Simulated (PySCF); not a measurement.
# C$_{3}$H$_{8}$Si$_{2}$ (SMILES C#C[SiH2]C[SiH3]): what the fields show

```yaml
atoms:
  - { symbol: C, position_ang: [2.3239, 1.7946, 0.4547] }
  - { symbol: C, position_ang: [1.7988, 0.7133, 0.4542] }
  - { symbol: Si, position_ang: [0.9832, -0.9477, 0.4215] }
  - { symbol: C, position_ang: [-0.5242, -0.8381, -0.7331] }
  - { symbol: Si, position_ang: [-1.9217, 0.3100, -0.1540] }
  - { symbol: H, position_ang: [2.7829, 2.7418, 0.4568] }
  - { symbol: H, position_ang: [1.9609, -1.9213, -0.0904] }
  - { symbol: H, position_ang: [0.5788, -1.3039, 1.7872] }
  - { symbol: H, position_ang: [-0.1877, -0.5096, -1.7175] }
  - { symbol: H, position_ang: [-0.9295, -1.8412, -0.8730] }
  - { symbol: H, position_ang: [-3.0245, 0.2593, -1.1211] }
  - { symbol: H, position_ang: [-2.4162, -0.1410, 1.1499] }
  - { symbol: H, position_ang: [-1.4290, 1.6843, -0.0529] }
```

Geometry: GFN2-xTB.

Computed with PBE0/pcSseg-1, SCF density, gas phase, non-relativistic (PySCF).

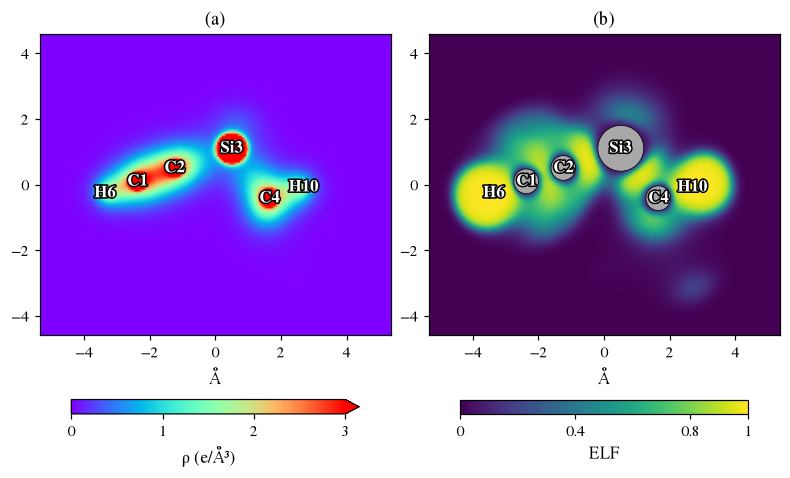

Figure 1. (a) electron density; (b) electron localisation function on the plane of atoms C2, Si3 and C4. Grey discs cover the atomic cores in the ELF map.

Q: Describe what can be read from this map.

A: The section cuts through C, Si and H sites.
C–C (1.20 Å): ρ is about 2.8 e/Å³ halfway; the ELF peaks at about 0.85 between the atoms: a short, multiple covalent bond.
C–Si (1.85 Å): ρ at the midpoint is about 0.92 e/Å³; the ELF peaks at about 0.95 between the atoms: a shared electron pair.
C–H (1.05 Å): ρ is about 2.1 e/Å³ halfway; the ELF climbs to about 1 towards the hydrogen, as it does in any bond to H; a covalent bond by its length.
C–Si (1.90 Å): the density is about 0.9 e/Å³ at the midpoint; the ELF peaks at about 0.95 between the atoms (a shared electron pair).

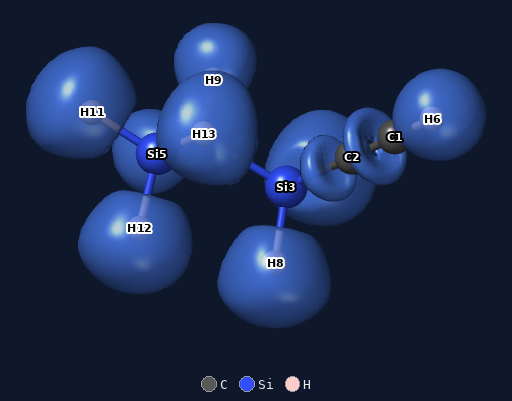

Figure 2. Isosurface of the electron localisation function at 0.85 (blue), seen from one side. Core shells and regions of very low density are left out.

Q: What do the ELF domains correspond to?

A: At this value the surface marks out one region between bonded C–C atoms (shared pairs), three regions between bonded C–Si atoms (shared pairs) and eight regions around hydrogen nuclei.

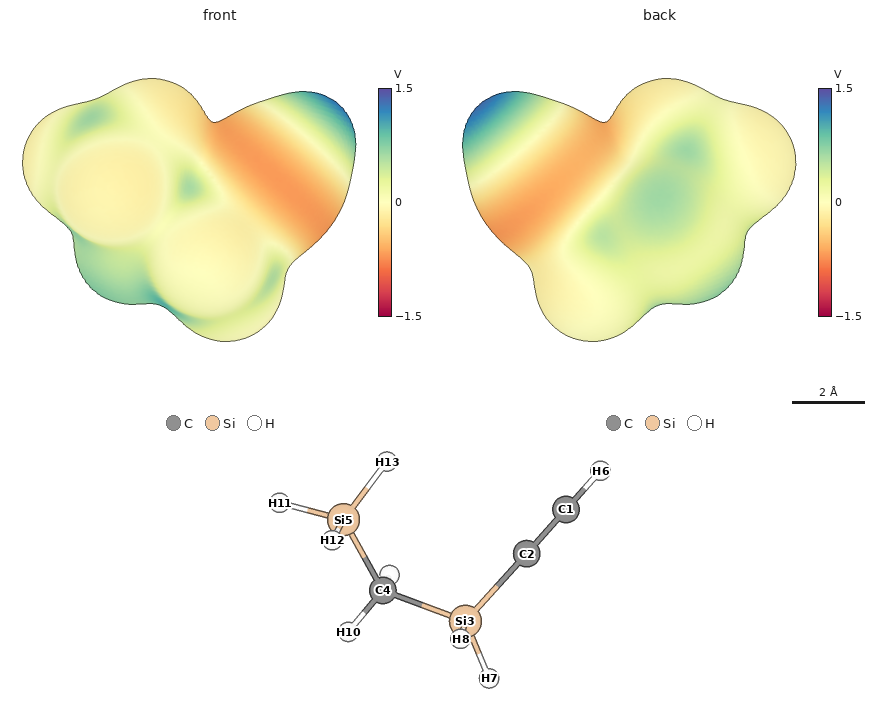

Figure 3. The molecular electrostatic potential painted on the density surface at 0.001 e/bohr³, seen from the front and from behind; the colour scale runs from red (negative) to blue (positive). The bare structure is drawn below in the same view.

Q: Where is the surface potential most negative and most positive?

A: The most negative region (about −0.7 V, or −16 kcal/mol for a unit charge) lies over C1 and C2, the most positive (about +1.3 V, or +30 kcal/mol for a unit charge) over H6.

Q: How polar is the molecule by this calculation?

A: Its dipole moment is 0.54 D.

Cost: the PBE0/pcSseg-1 NMR shielding run behind this (13 atoms in its input) took 22 s of wall time on one thread of Intel Xeon Platinum 8488C, with a peak memory of 0.69 GiB. The host was shared with other jobs.
